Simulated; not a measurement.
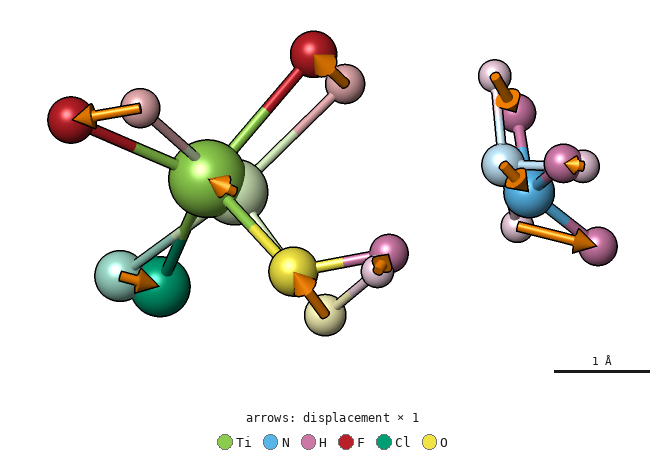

A relaxation of TiNH₄OClF₂. The starting structure is drawn faded, the final one solid; orange arrows show the displacements, at their true length. The two geometries are superimposed by the best rigid fit.

The picture is a ball-and-stick view, seen at a tilt.

The run was meant to prepare an end point of a later path (reaction) calculation, from a guessed geometry; whether the relaxed structure still is that end point isn't judged here.

These are results of an electronic-structure code, RKS B3LYP-D4/def2-SVP, not measurements.

Input
```yaml
crystal:
  periodic: [false, false, false]
  atoms:
    - { symbol: Ti, position_ang: [0.081696, 0.660134, -0.505909] }
    - { symbol: "N", position_ang: [0.572561, 0.19199, 2.695138] }
    - { symbol: H, position_ang: [0.117552, -0.686012, 2.437877] }
    - { symbol: H, position_ang: [0.81828, 0.139429, 3.684507] }
    - { symbol: F, position_ang: [1.362858, -0.365282, -1.083157] }
    - { symbol: Cl, position_ang: [-0.880452, 1.731507, -2.160955] }
    - { symbol: F, position_ang: [-1.075222, -0.375267, 0.310223] }
    - { symbol: O, position_ang: [0.740555, 1.838848, 0.745355] }
    - { symbol: H, position_ang: [1.138618, 1.298088, 1.484891] }
    - { symbol: H, position_ang: [-0.145044, 0.934865, 2.58053] }
basis:
  gaussian: { orbitals: def2-SVP }
hamiltonian:
  xc: b3lyp
  dispersion: d4
relax:
  f_tol: 0.03
  max_steps: 50
output:
  orbitals: {}
```

Command:
```bash
dft run input.yaml --threads 4 --pin off --max-ram 5120MiB --backend cpu --events-out ev --progress --plain --runs-dir out
```

What did the optimiser do to the structure, and how much energy did it gain?

After 13 geometry steps the energy has fallen by 12.4 kcal/mol. Largest force component: 2 eV/Å at the start, 0.016 eV/Å at the end. The largest move after the best rigid fit is that of H10, 0.88 Å. By element the largest moves are H 0.88 Å, F 0.76 Å, O 0.67 Å, N 0.47 Å, Cl 0.44 Å, Ti 0.35 Å. Near-neighbour distances that change, for instance: Ti1–N2 3.272 → 3.603 Å, Ti1–O8 1.841 → 1.726 Å, O8–H9 0.999 → 1.035 Å, Ti1–Cl6 2.194 → 2.219 Å. Bond angles that change, for instance: Ti1–O8–H9 107.4° → 119.7°, F7–Ti1–O8 107.3° → 103.3°, F5–Ti1–F7 107.0° → 111.0°. Among other motions, groups turn about Ti1–O8 by about 70°.

Timing: the B3LYP-D4/def2-SVP relaxation behind this (10 atoms in its input) needed 69 s (wall time) on 4 threads of Intel Xeon Platinum 8259CL (Skylake/Cascade Lake), with a peak memory of 0.38 GiB. The host was shared, so the time is rough. The program was a development build.
